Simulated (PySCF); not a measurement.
C5H9BCl2 (SMILES CC/C(C)=C\B(Cl)Cl)

Input file:

```
{"job": {"kind": "nmr", "xc": "PBE0", "basis": "pcSseg-1"}, "charge": 0, "multiplicity": 1}
C     -0.736433    -1.779920    -0.146215
C     -0.316436    -0.785818     0.941361
C     -0.151020     0.586509     0.362788
C     -1.370382     1.445764     0.447174
C      0.977142     1.041401    -0.217582
B      2.346676     0.376726    -0.419285
Cl     2.763709    -1.244290     0.006920
Cl     3.608829     1.321848    -1.146904
H     -1.667292    -1.469014    -0.614925
H     -0.879328    -2.766456     0.286461
H      0.032022    -1.844987    -0.911123
H      0.615862    -1.127430     1.387975
H     -1.084749    -0.762425     1.716577
H     -1.253598     2.371161    -0.109579
H     -2.235223     0.905065     0.065553
H     -1.575304     1.688774     1.489882
H      0.918527     2.055124    -0.602756
```

Run with:

```sh
OMP_NUM_THREADS=1 python probes_run.py task.json out
```

Geometry: GFN2-xTB.

Level of theory: PBE0/pcSseg-1, SCF density, gas phase, non-relativistic in PySCF 2.14.0.

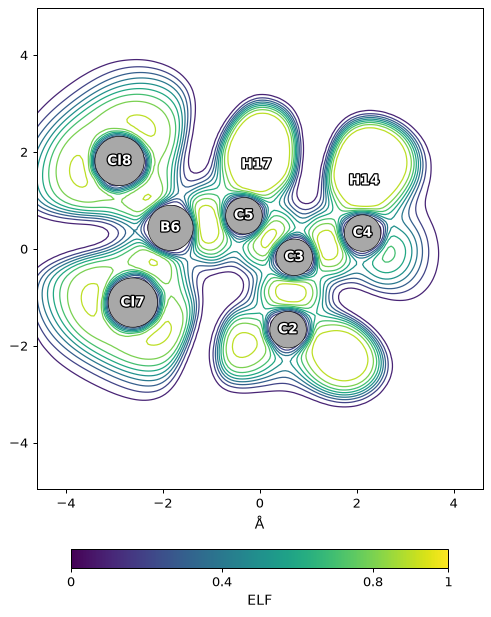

Figure 1. ELF on the plane of atoms C4, C3 and C5. Grey discs cover the atomic cores.

> What do the fields say about this system?

The section cuts through C, B, Cl and H sites. C–C (1.35 Å): the ELF peaks at about 0.95 between the atoms: localised, covalent bonding. C–B (1.54 Å): the ELF peaks at about 0.95 between the atoms (localised, covalent bonding). B–Cl (1.73 Å): the ELF peaks at about 0.90 between the atoms (a shared but strongly polarised pair). C–H (1.09 Å): the ELF climbs to about 1 towards the hydrogen, as it does in any bond to H; a covalent bond by its length. C–C (1.49 Å): the ELF peaks at about 0.95 between the atoms; a covalent bond. The ELF also peaks beside Cl7 and Cl8, away from the bonds: lone-pair regions.

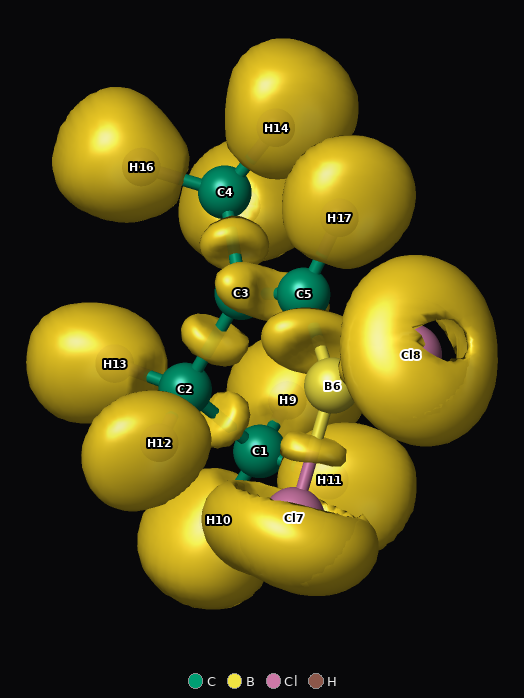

Figure 2. Isosurface of the electron localisation function at 0.85 (yellow), seen at an oblique angle. Core shells and regions of very low density are left out.

> Identify the bonds, lone pairs and shells in this picture.

The ELF exceeds this value in one region between bonded B–C atoms (shared pairs), two regions between bonded B–Cl atoms (shared pairs), four regions between bonded C–C atoms (shared pairs), nine regions around hydrogen nuclei and two rings or bowls of non-bonding electrons around Cl.

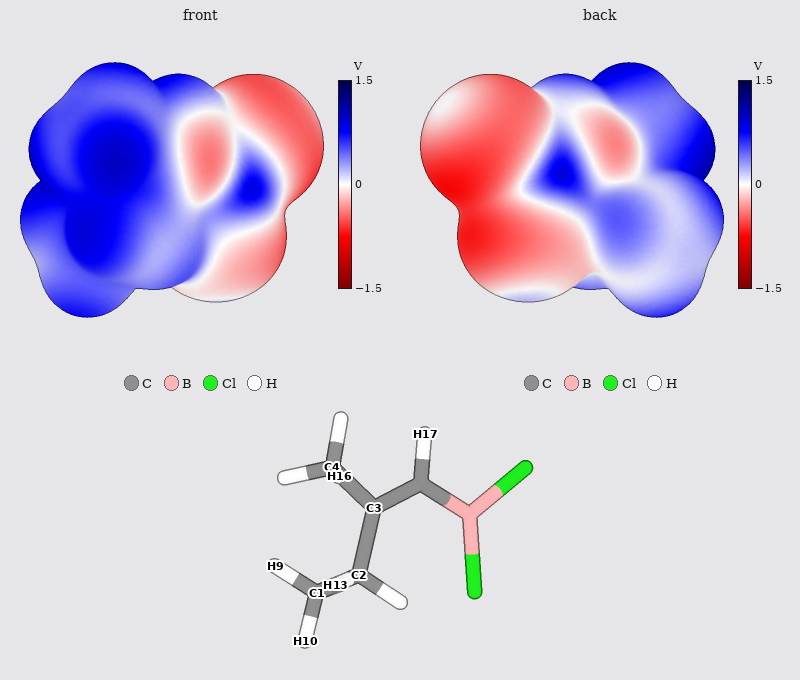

Figure 3. The electrostatic potential painted on the density surface at 0.002 e/bohr³, seen from the front and from behind; red is negative and blue positive. The bare structure is drawn below in the same view.

> Where is the surface potential most negative and most positive?

The most negative region (about −0.7 V, or −16 kcal/mol for a unit charge) lies over Cl7 and Cl8, the most positive (about +1.0 V, or +23 kcal/mol for a unit charge) over H15 and H16. Cl7 shows a σ-hole: about +0.2 V at the tip opposite its bond, against about −0.3 V on its flanks.

The PBE0/pcSseg-1 NMR shielding run behind this (17 atoms in its input) needed 74 s on one thread of Arm Neoverse N1, with a peak memory of 0.79 GiB. The host was shared, so the time is rough.
